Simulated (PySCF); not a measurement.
**quartet BHSCl: levels of theory compared**

We compute a comparison of 3 runs (U-wB97X-V/STO-6G, UB3LYP/STO-6G, USVWN5/STO-6G) of quartet BHSCl. 

The calculation is run with PySCF 2.14.0.

9 further runs of the same task are left out: 9 set aside as unsound or not needed.

## Step 1: The molecule

BHSCl has 4 atoms, charge 0, and is taken as a quartet. SMILES of the parent species: `S[B]Cl`. The coordinates come from a PBE0-D4/def2-TZVP relaxation. That shape belongs to the parent species and isn't relaxed for this state.

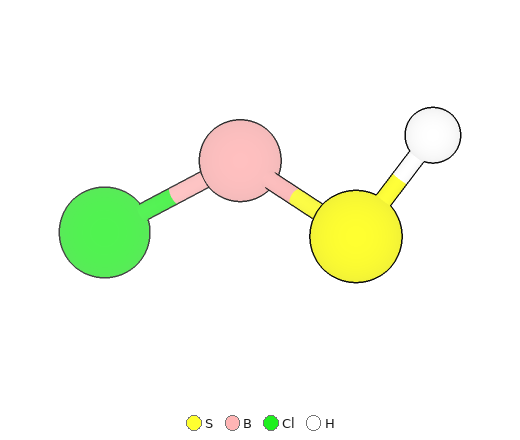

The structure, seen from a chosen angle (sulfur yellow, boron pink, chlorine green, hydrogen white).

## Step 2: The energy at U-wB97X-V/STO-6G (run 1)

Input file mol.xyz:

```xyz
4
BClHS
S      0.566400    -0.789100     0.531400
B     -0.299600     0.475700    -0.345800
Cl    -2.014100     0.616000    -0.427300
H      1.802900    -0.362900     0.221400
```

Input file calc.py:

```python
from pyscf import gto, dft

system = gto.M(
    atom='mol.xyz',
    spin=3,
    max_memory=1860,
    basis='sto-6g',
    verbose=4,
)

calc0 = dft.UKS(system)
calc0.xc = 'wb97x-v'
calc0.conv_tol = 1e-10
calc0.nlcgrids.level = 1
calc0.grids.level = 5
calc0.kernel()
if not calc0.converged:
    calc0 = calc0.newton().run(calc0.mo_coeff, calc0.mo_occ)

e_tot = calc0.e_tot
print(f'total energy: {e_tot:.8f} hartree')
```

On the command line:

```
$ OMP_NUM_THREADS=1 python calc.py
```

Output:

```text
PySCF version 2.14.0

[INPUT] num. atoms = 4
[INPUT] num. electrons = 39
[INPUT] charge = 0
[INPUT] spin (= nelec alpha-beta = 2S) = 3
[INPUT] symmetry False subgroup None
[INPUT] Mole.unit = angstrom
[INPUT] Symbol           X                Y                Z      unit          X                Y                Z       unit  Magmom
[INPUT]  1 S      0.566400000000  -0.789100000000   0.531400000000 AA    1.070340876954  -1.491182884894   1.004200462594 Bohr   0.0
[INPUT]  2 B     -0.299600000000   0.475700000000  -0.345800000000 AA   -0.566161946920   0.898942717456  -0.653467293875 Bohr   0.0
[INPUT]  3 Cl    -2.014100000000   0.616000000000  -0.427300000000 AA   -3.806097387486   1.164071292732  -0.807479973027 Bohr   0.0
[INPUT]  4 H      1.802900000000  -0.362900000000   0.221400000000 AA    3.406987229978  -0.685781610605   0.418385363979 Bohr   0.0

nuclear repulsion = 106.345080246711
number of shells = 14
number of NR pGTOs = 144
number of NR cGTOs = 24
basis = sto-6g
ecp = {}

[... 45 lines left out ...]
WARN: HOMO 0.0730934179285638 >= LUMO -0.312942422182892
[... 5 lines left out ...]
WARN: HOMO -0.050746204097311 >= LUMO -0.118445008219477
[... 42 lines left out ...]
converged SCF energy = -880.459500305445  <S^2> = 3.7524563  2S+1 = 4.001228
total energy: -880.45950031 hartree
```

It took 29 s on 1 thread of Arm Neoverse V1, shared host; peak memory 0.22 GiB.

## Step 3: A single-point energy at UB3LYP/STO-6G (run 2)

Input file input.py:

```python
from pyscf import gto, dft

mol = gto.M(
    atom='''
S    0.566400  -0.789100   0.531400
B   -0.299600   0.475700  -0.345800
Cl  -2.014100   0.616000  -0.427300
H    1.802900  -0.362900   0.221400
''',
    max_memory=1860,
    basis='sto-6g',
    verbose=3,
    spin=3,
)

mf = dft.UKS(mol)
mf.xc = 'b3lyp'
mf.conv_tol = 1e-10
mf.grids.level = 5
mf.kernel()
if not mf.converged:
    mf = mf.newton().run(mf.mo_coeff, mf.mo_occ)

e_final = mf.e_tot
print('E(%s) = %.9f' % ('B3LYP', e_final))
```

On the command line:

```
$ OMP_NUM_THREADS=1 python input.py
```

Output:

```text
WARN: HOMO -0.00835665059011942 >= LUMO -0.283408813143129

WARN: HOMO 0.0567418540082252 >= LUMO -0.148392084260391

WARN: HOMO 0.0274851180270318 >= LUMO -0.141588673586111

WARN: HOMO 0.00492795906977028 >= LUMO -0.154329420147282

WARN: HOMO 0.014388640640593 >= LUMO -0.154737386193352

WARN: HOMO 0.0148753220870391 >= LUMO -0.154810023243783

WARN: HOMO 0.0151846804476846 >= LUMO -0.15489400806696

WARN: HOMO 0.0151458258563176 >= LUMO -0.154742687350312

WARN: HOMO 0.0151479820948942 >= LUMO -0.154673581748199

WARN: HOMO 0.0151478440113064 >= LUMO -0.154679573376784

WARN: HOMO 0.0151483936800858 >= LUMO -0.154683476225208

WARN: HOMO 0.0151482961226206 >= LUMO -0.154683376367349

WARN: HOMO 0.0151483204771165 >= LUMO -0.154683375193516

converged SCF energy = -880.574483993866  <S^2> = 3.7522555  2S+1 = 4.0011276
E(B3LYP) = -880.574483994
```

Run time: 7.2 s. Hardware: 1 thread of Arm Neoverse V1, shared host; peak memory 0.23 GiB.

## Step 4: A single-point energy at USVWN5/STO-6G (run 3)

Input file job.py:

```python
from pyscf import gto, dft

mol = gto.M(
    atom='''
S      1.070341    -1.491183     1.004200
B     -0.566162     0.898943    -0.653467
Cl    -3.806097     1.164071    -0.807480
H      3.406987    -0.685782     0.418385
''',
    charge=0,
    basis='sto-6g',
    unit='bohr',
    verbose=4,
    max_memory=1860,
    spin=3,
)

myscf = dft.UKS(mol)
myscf.xc = 'svwn'
myscf.grids.level = 5
myscf.conv_tol = 1e-10
myscf.kernel()
if not myscf.converged:
    myscf = myscf.newton().run(myscf.mo_coeff, myscf.mo_occ)

etot = myscf.e_tot
print(f'total energy: {etot:.8f} hartree')
```

On the command line:

```
$ OMP_NUM_THREADS=1 python job.py
```

Output:

```text
PySCF version 2.14.0

[INPUT] num. atoms = 4
[INPUT] num. electrons = 39
[INPUT] charge = 0
[INPUT] spin (= nelec alpha-beta = 2S) = 3
[INPUT] symmetry False subgroup None
[INPUT] Mole.unit = bohr
[INPUT] Symbol           X                Y                Z      unit          X                Y                Z       unit  Magmom
[INPUT]  1 S      0.566400065113  -0.789100060911   0.531399755206 AA    1.070341000000  -1.491183000000   1.004200000000 Bohr   0.0
[INPUT]  2 B     -0.299600028089   0.475700149516  -0.345799844488 AA   -0.566162000000   0.898943000000  -0.653467000000 Bohr   0.0
[INPUT]  3 Cl    -2.014099794951   0.615999845093  -0.427300014274 AA   -3.806097000000   1.164071000000  -0.807480000000 Bohr   0.0
[INPUT]  4 H      1.802899878301  -0.362900206059   0.221399807391 AA    3.406987000000  -0.685782000000   0.418385000000 Bohr   0.0

nuclear repulsion = 106.345088818713
number of shells = 14
number of NR pGTOs = 144
number of NR cGTOs = 24
basis = sto-6g
ecp = {}

[... 36 lines left out ...]
[... the frontier-level lines of each cycle are left out ...]
[... 4 lines left out ...]
[... 1 line left out ...]
[... 5 lines left out ...]
[... 5 lines left out ...]
[... 5 lines left out ...]
[... 5 lines left out ...]
[... 5 lines left out ...]
[... 5 lines left out ...]

cycle= 8 E= -877.317681038857  delta_E= -1.08e-05  |g|= 0.000147  |ddm|= 0.00853


cycle= 9 E= -877.317681063167  delta_E= -2.43e-08  |g|= 8.65e-05  |ddm|= 0.000888


cycle= 10 E= -877.317681076441  delta_E= -1.33e-08  |g|= 1.53e-06  |ddm|= 0.000331


cycle= 11 E= -877.317681076444  delta_E= -3.41e-12  |g|= 2.68e-07  |ddm|= 6.63e-06


Extra cycle  E= -877.317681076441  delta_E= 3.18e-12  |g|= 1.34e-06  |ddm|= 5.93e-06
converged SCF energy = -877.317681076441  <S^2> = 3.7525292  2S+1 = 4.0012644
total energy: -877.31768108 hartree
```

It took 3.9 s on 1 thread of Arm Neoverse V1, shared host; peak memory 0.14 GiB.

## Step 5: The series

| run | level | nlc grid | energy (Eh) | dipole moment (D) | HOMO energy (eV) | ⟨S²⟩ | wall time |
| --- | --- | --- | --- | --- | --- | --- | --- |
| 1 | U-wB97X-V/STO-6G | 1 | -880.459500 | 5.94 | -2.23 | 3.752 | 29 s |
| 2 | UB3LYP/STO-6G | – | -880.574484 | 4.80 | 0.41 | 3.752 | 7.2 s |
| 3 | USVWN5/STO-6G | – | -877.317681 | 4.08 | – | 3.753 | 3.9 s |

## Step 6: What came out

| quantity | value |
| --- | --- |
| run 3: total energy | -877.31768 Eh |
| run 3: dipole moment | 4.08 D |
| run 3: ⟨S²⟩ | 3.753 |

**Reading.** The dipole moment (its size) runs from 4.08 D (USVWN5/STO-6G) to 5.94 D (U-wB97X-V/STO-6G). Totals of different functionals can't be ranked against each other. In runs 1, 2, 3 the basis is minimal, so the values are rough. All runs together took 40 s, the longest 29 s.
